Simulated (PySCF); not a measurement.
# SiH4 (SMILES [H][Si]([H])([H])[H]): FCI/STO-3G

Aim: the vertical ionisation energy of SiH4 at FCI/STO-3G, from 2 runs. Input form: a Python script.

The calculation is run with PySCF 2.14.0.

13 further runs of the same task are left out: 1 that didn't finish, 12 set aside as unsound or not needed.

## Step 1: The molecule

SiH4: 5 atoms, total charge 0, spin state singlet. As SMILES, `[H][Si]([H])([H])[H]`. The coordinates come from a GFN2-xTB relaxation.

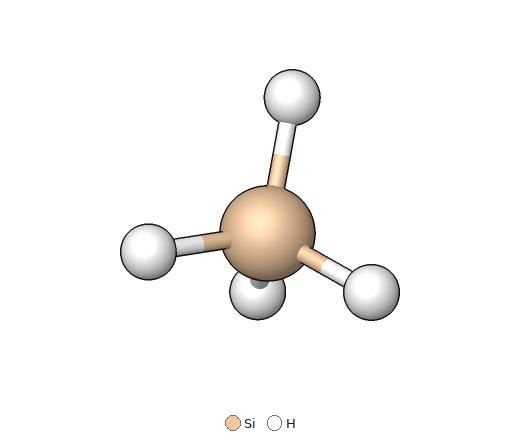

Viewed from a chosen angle; silicon light orange, hydrogen white.

## Step 2: The energy at FCI/STO-3G

File calc.py:

```python
from pyscf import gto, scf, mcscf
from pyscf import fci

mol = gto.Mole()
mol.atom = [
    ('Si', (0.000060, -0.000040, 0.000090)),
    ('H', (0.011300, -0.019430, 1.460880)),
    ('H', (1.373450, 0.011260, -0.497760)),
    ('H', (-0.696580, 1.196700, -0.465720)),
    ('H', (-0.688230, -1.188490, -0.497490)),
]
mol.verbose = 3
mol.charge = 0
mol.max_memory = 1860
mol.basis = 'sto-3g'
mol.build()

mf = scf.RHF(mol)
mf.conv_tol = 1e-10
mf.kernel()
if not mf.converged:
    mf = mf.newton().run(mf.mo_coeff, mf.mo_occ)

cas = mcscf.CASCI(mf, mf.mo_coeff.shape[-1] - 5, (mol.nelec[0] - 5, mol.nelec[1] - 5))  # full CI above the frozen core
cas.fcisolver = fci.direct_spin0.FCI(mol)  # even spin states alone
cas.kernel()
print('<S^2> = %.4f' % cas.fcisolver.spin_square(cas.ci, cas.ncas, cas.nelecas)[0])
e_tot = cas.e_tot
print(f'total energy: {e_tot:.8f} hartree')
```

Run with:

```sh
$ OMP_NUM_THREADS=1 python calc.py
```

What it wrote:

```text
converged SCF energy = -287.913984027032
CASCI E = -287.982378676499  E(CI) = -13.1119116490544  S^2 = 0.0000000
<S^2> = 0.0000
total energy: -287.98237868 hartree
```

Wall time 0.76 s (1 thread of Arm Neoverse V1, shared host); peak memory 0.12 GiB.

## Step 3: The doublet cation, same level

File input.py:

```python
from pyscf import gto, scf, mcscf

mol = gto.M(
    atom=[
    ('Si', (0.000060, -0.000040, 0.000090)),
    ('H', (0.011300, -0.019430, 1.460880)),
    ('H', (1.373450, 0.011260, -0.497760)),
    ('H', (-0.696580, 1.196700, -0.465720)),
    ('H', (-0.688230, -1.188490, -0.497490)),
],
    max_memory=1860,
    charge=1,
    verbose=3,
    spin=1,
    basis='sto-3g',
)

mf = scf.ROHF(mol)
mf.conv_tol = 1e-10
mf.kernel()
if not mf.converged:
    mf = mf.newton().run(mf.mo_coeff, mf.mo_occ)

cas = mcscf.CASCI(mf, mf.mo_coeff.shape[-1] - 5, (mol.nelec[0] - 5, mol.nelec[1] - 5))  # full CI above the frozen core
cas.fix_spin_(ss=0.75)
cas.kernel()
e_final = cas.e_tot
print('E(%s) = %.9f' % ('FCI', e_final))
```

Run with:

```sh
$ OMP_NUM_THREADS=1 python input.py
```

What it wrote:

```text
converged SCF energy = -287.512830514964
CASCI E = -287.578967104078  E(CI) = -12.7076490487078  S^2 = 0.7500000
E(FCI) = -287.578967104
```

It took 0.86 s on 1 thread of Arm Neoverse V1, shared host; peak memory 0.12 GiB.

## Step 4: What came out

At FCI/STO-3G, 5 core orbitals frozen:

| quantity | value |
| --- | --- |
| singlet SiH4: total energy | -287.98238 Eh |
| singlet SiH4: dipole moment (Hartree–Fock density) | 0.00 D |
| singlet SiH4: HOMO energy (Hartree–Fock orbitals) | -11.59 eV |
| singlet SiH4: LUMO energy (Hartree–Fock orbitals) | 14.68 eV |
| singlet SiH4: HOMO–LUMO gap (Hartree–Fock orbitals) | 26.27 eV |
| singlet SiH4: correlation energy (5 core orbitals frozen) | -68.4 mEh |
| doublet cation: total energy | -287.57897 Eh |
| doublet cation: correlation energy (5 core orbitals frozen) | -66.1 mEh |
| vertical ionisation energy (to the doublet cation) | 10.977 eV |

What this shows: The vertical ionisation energy comes to 10.98 eV (253 kcal/mol). In a minimal basis such a difference can be off by several eV, whatever the method.
